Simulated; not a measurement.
# Pd/1 ML Cr on Pd(111), fcc site, 2 substrate layers: which magnetic order is lowest, part 2 of 2

Wanted: the moments of Pd/1 ML Cr on Pd(111), fcc site, 2 substrate layers and the energy of each order that was tried.

Plane-wave spin-polarised DFT; first run at PBE; each input names its own settings.

So far: The structure; A first, coarse relaxation; Relaxation.

In doubt: couplings from runs with rigid moments are approximate, which bears on exchange couplings and what follows from them.

## (4) Order 1, typed as ferro +

Level of this step: PBE; plane-wave spin-polarised DFT, collinear, PAW, self-consistent single point; PAW set soft_1.

The density is converged from the given moments; the state reached depends on that start.

All moments start parallel, the simplest order.

input.yaml reads:

```yaml
crystal:
  lattice:
    - [2.75276691, -2.9e-07, 0.0]
    - [-1.37638321, 2.38396622, 0.0]
    - [0.0, 0.0, 20.504602]
  atoms:
    - { symbol: Pd, position: [0.0, 0.0, 0.34007742] }
    - { symbol: Pd, position: [0.66666667, 0.33333333, 0.45458306] }
    - { symbol: Cr, position: [0.33333333, 0.66666667, 0.55478882], spin: 2.5 }
    - { symbol: Pd, position: [0.0, 0.0, 0.65636071] }
magnetization:
  spin_polarized: true
kpoints:
  mp_grid: { grid: [14, 14, 1] }
hamiltonian:
  xc: pbe
  pseudopotentials: { kind: paw, paw: { folder: soft_1 } }
scf:
  occupations: { method: fermi_dirac, width: 0.15 }
  lower_state_search: "off"
checkpoint:
  write: ground.run
  compress: false
  write_wavefunctions: false
  write_every: 100000
```

Run with:

```sh
$ dft run input.yaml --threads 4 --pin off --max-ram 8192MiB --backend cpu --events-out ev --progress --plain --runs-dir out
```

Numbers of over 12 decimals in the logs are rounded to 6 here.

What it wrote:

```text
[...]
Crystal: 4 atoms, lattice volume = 134.562 Å³
Basis set: ecut = 420 eV, 2619 PW (Γ)
Bands: 44, of which v1, the nominal top of the filled ones, is band 34 counted from 1 (33 counted from 0)
Symmetry: 6 space group operations
[...]
k-points: 24 of 196 (time reversal used)
[...]
Starting moments: Σ|m| = 2.5 μB on 1 of 4 sites
[...]
SCF iter   1: F=—  HF=-24301.588466 eV  |F-HF|=—  |Δ(HF+E_count)|=         —  Δρ=8.59e-2 (↑7.25e-2 ↓8.59e-2)  dr2=1.08e2  dr2_m=5.13e-1  M=1.936 μB ∫|m|=2.196 μB  β_m=0.30  ethr=3.10e-3  ⟨swp⟩=9.1  Hψ=9220  notcnv=0
[...]
SCF iter  30: F=-24295.520727 eV  HF=-24295.520727 eV  |F-HF|=1.25e-8  |Δ(HF+E_count)|=   6.51e-8  Δρ=1.60e-6 (↑1.60e-6 ↓1.28e-6)  dr2=1.43e-8  dr2_m=1.72e-9  M=1.450 μB ∫|m|=1.614 μB  ethr=1.47e-10  ⟨swp⟩=3.0  Hψ=4627  notcnv=0
SCF 1 converged in 30 iterations: F = -24295.520727 eV  dr2 = 1.43e-8
[...]
SCF converged after 30 iterations
Magnetization: 1.4497 μB (34.7249 up, 33.2751 down)
Absolute magnetization: 1.6229 μB (∫|ρ↑−ρ↓|, with the PAW one-centre terms)
[...]
Per-site moments (μB) at R_I (Å): [(-0.048773, 1.135516), (0.043108, 1.071517), (1.252427, 1.071517), (0.094676, 1.080680)]
Free energy (F): -24295.520727 eV
[...]
Internal energy: -24295.135409 eV  (E = F + TS)
E sigma→0 (E₀):  -24295.328068 eV
Entropy (-TS):   -0.385318 eV (-96.329 meV/atom)
Fermi energy:    5.428169 eV
[...]
```

Elapsed: 11 s, on 4 threads of Intel Xeon Platinum 8488C (Sapphire Rapids), shared host; peak memory 0.58 GiB.

In the SCF lines HF is the Harris–Foulkes energy and dr2 the Hartree energy of the density residual, in eV; the loop may stop once dr2 is under the threshold and the program's other checks hold. Hψ counts applications of the Hamiltonian.

Site moment by atom:

```tsv
atom	site moment (μB)
Pd1	-0.05
Pd2	0.04
Cr3	1.25
Pd4	0.09
```

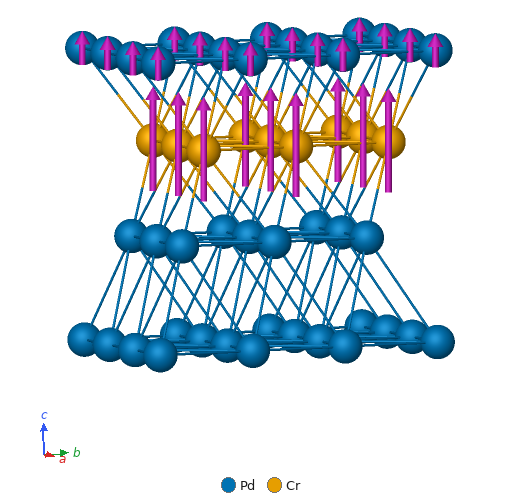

Site moment as arrows, the longest 1.25 μB. Up and down stand for the sign. Arrows give size and sign along the axis of quantisation, drawn up and down the page. Each arrow also spans its atom, so small moments look longer than they are. 3×3×1 cells are drawn. Some periodic images of atoms are drawn too.

The run ends ferromagnetic, with moments up to 1.25 μB.

## (5) Start 2: antiferro q=(0,1/2,0) +−

Wavevectors q are in fractions of the reciprocal vectors of the first cell as typed.

Opposed moments come next; the k mesh has the same density, so that energies compare.

The cell is doubled to 8 atoms to hold this order.

input.yaml, the sections that differ from step 4:

```yaml
crystal:
  lattice:
    - [2.75276691, -2.9e-07, 0.0]
    - [-2.75276642, 4.76793244, 0.0]
    - [0.0, 0.0, 20.504602]
  atoms:
    - { symbol: Pd, position: [0.0, 0.0, 0.34007742] }
    - { symbol: Pd, position: [0.0, 0.5, 0.34007742] }
    - { symbol: Pd, position: [0.66666667, 0.166666665, 0.45458306] }
    - { symbol: Pd, position: [0.66666667, 0.666666665, 0.45458306] }
    - { symbol: Cr, position: [0.33333333, 0.333333335, 0.55478882], spin: 2.5 }
    - { symbol: Cr, position: [0.33333333, 0.833333335, 0.55478882], spin: -2.5 }
    - { symbol: Pd, position: [0.0, 0.0, 0.65636071] }
    - { symbol: Pd, position: [0.0, 0.5, 0.65636071] }
kpoints:
  mp_grid: { grid: [14, 7, 1] }
# magnetization, hamiltonian, scf, checkpoint: as in step 4
```

What it wrote:

```text
[...]
Crystal: 8 atoms, lattice volume = 269.123 Å³
Basis set: ecut = 420 eV, 5239 PW (Γ)
Bands: 87, of which v1, the nominal top of the filled ones, is band 68 counted from 1 (67 counted from 0)
Symmetry: 2 space group operations
[...]
k-points: 32 of 98 (time reversal used)
[...]
Starting moments: Σ|m| = 5 μB on 2 of 8 sites
Starting magnetic order: antiferromagnet; a translation exchanges its spin sublattices: spin-degenerate at every k-point
[...]
SCF iter   1: F=—  HF=-48603.365414 eV  |F-HF|=—  |Δ(HF+E_count)|=         —  Δρ=7.62e-2 (↑7.62e-2 ↓7.62e-2)  dr2=1.88e2  dr2_m=9.31e-1  M=0.000 μB ∫|m|=4.367 μB  β_m=0.30  ethr=3.10e-3  ⟨swp⟩=6.7  Hψ=11243  notcnv=0  defer=30
[...]
SCF iter  15: F=-48591.519353 eV  HF=-48591.519353 eV  |F-HF|=4.69e-8  |Δ(HF+E_count)|=   9.44e-9  Δρ=2.15e-6 (↑2.15e-6 ↓2.15e-6)  dr2=5.52e-8  dr2_m=6.53e-9  M=0.000 μB ∫|m|=6.037 μB  ethr=7.35e-11  ⟨swp⟩=2.8  Hψ=5857  notcnv=0
SCF 1 converged in 15 iterations: F = -48591.519353 eV  dr2 = 5.52e-8
[...]
SCF converged after 15 iterations
Magnetization: 0.0000 μB (68.0000 up, 68.0000 down)
Absolute magnetization: 6.0879 μB (∫|ρ↑−ρ↓|, with the PAW one-centre terms)
[...]
Per-site moments (μB) at R_I (Å): [(-0.071506, 1.135516), (0.071506, 1.135516), (0.00140753, 1.071517), (-0.00140753, 1.071517), (2.543885, 1.071517), (-2.543885, 1.071517), (-0.040391, 1.080680), (0.040391, 1.080680)]
Free energy (F): -48591.519353 eV
[...]
Internal energy: -48590.868134 eV  (E = F + TS)
E sigma→0 (E₀):  -48591.193744 eV
Entropy (-TS):   -0.651219 eV (-81.402 meV/atom)
Fermi energy:    5.421971 eV
[...]
```

Elapsed: 14 s, on 4 threads; peak memory 1.3 GiB; 53 s of CPU time.

Site moment by atom:

```tsv
atom	site moment (μB)
Pd1	-0.07
Pd2	0.07
Pd3	0.00
Pd4	0.00
Cr5	2.54
Cr6	-2.54
Pd7	-0.04
Pd8	0.04
```

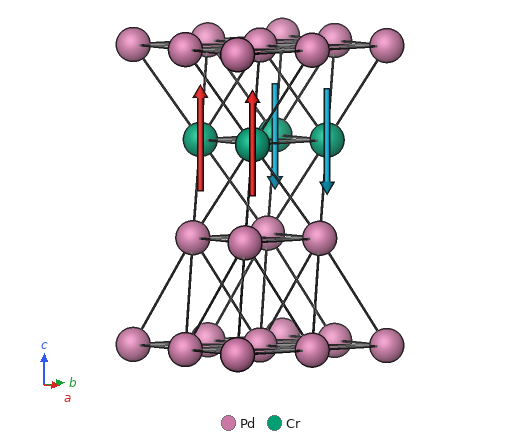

Site moment as arrows, the longest 2.54 μB. Up and down stand for the sign. Arrows give size and sign along the axis of quantisation, drawn up and down the page. The two directions have two colours. 2×1×1 cells are drawn. Some periodic images of atoms are drawn too.

The run ends antiferromagnetic, with moments up to 2.54 μB, 59.7 meV an atom below the first run in free energy.

## (6) Ranking

Lowest of the starts tried; no proof of the ground state. Ranking, by row:

```tsv
typed order	final state	order kept	energy over the lowest (meV an atom)	energy (meV a magnetic atom)	largest moment (μB)	net moment (μB a cell)	atoms
antiferro q=(0,1/2,0) +-	antiferromagnetic	yes	0	0	2.544	0	8
ferro +	ferromagnetic	yes	59.74	238.9	1.252	1.45	4
```

## (7) Summary of results

```
lowest state found                : antiferromagnetic (typed antiferro q=(0,1/2,0) +−)
largest site moment in that state : 2.54 μB
net moment a cell in that state   : 0 μB
next state                        : ferromagnetic, 239 meV a magnetic atom higher
```

**Reading.** Of the runs that finished, the antiferromagnetic state from the start «antiferro q=(0,1/2,0) +−» lies lowest, with moments up to 2.54 μB, 239 meV a magnetic atom below the next, a ferromagnetic state. A coupling run on the lowest state with moments reads a negative rotation (-30 meV a cell at q = (0.27, -0.27, 0.00) of its cell, a point of a coarse mesh), so another order, collinear or not, may lie lower; for orders in the ranking the self-consistent energies outweigh this reading.

Caveats: Only free energies at a smearing of 0.15 eV are compared; with states at the Fermi level the differences shift at zero width. Only the starts of this study were tried, which is no proof of the ground state: further patterns and wavevectors are not in the ranking. The program's own search for lower states was off in the run that this rests on.

[Logs and program files are shortened in this print: banners, set-up blocks, solver, clock and traceback lines can be left out without a mark of their own.]

[Logs are printed without paths, hosts, clocks, repeated set-up lines and the standing remarks that a program may print on its own settings, such as how far it seeks lower states.]

[Hosts, paths, dates, database ids (printed as entryN), source tags and the programs' standing remarks are cut or masked in the printed files.]

[Where a cell is said to come from a database of computed structures, the database is the Materials Project.]
